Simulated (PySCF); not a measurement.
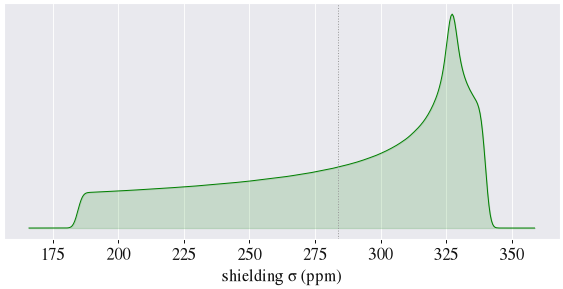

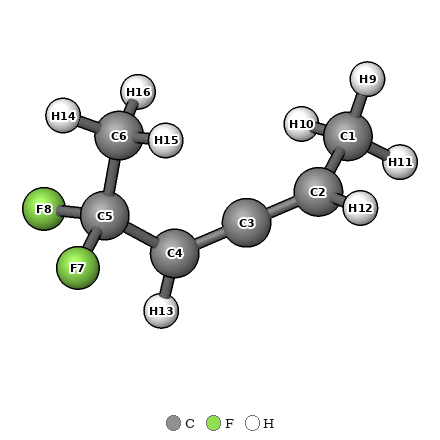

Static powder pattern (¹⁹F) from GIAO shielding tensors of C₆H₈F₂, SMILES CC=C=CC(C)(F)F, PBE0/pcSseg-1 (IEF-PCM dichloromethane) in PySCF 2.14.0, at a PBE0-D3(BJ)/def2-SVP geometry (no frequency check); absolute shielding, one fixed geometry of the isolated molecule without any motion, no dipolar terms. The dotted line is the isotropic value; skew is 3(σiso − σ22)/span.

Q: The pattern belongs to F8. Give the principal values, span and skew.

A: F8: σ11, σ22, σ33 = 185, 327, 340 ppm, isotropic 284, span 155 ppm, skew −0.83.

Caveats: one conformer of a flexible molecule.

Timing: the PBE0/pcSseg-1 NMR shielding run behind this (16 atoms in its input) took 41 s on one thread (processor not recorded).
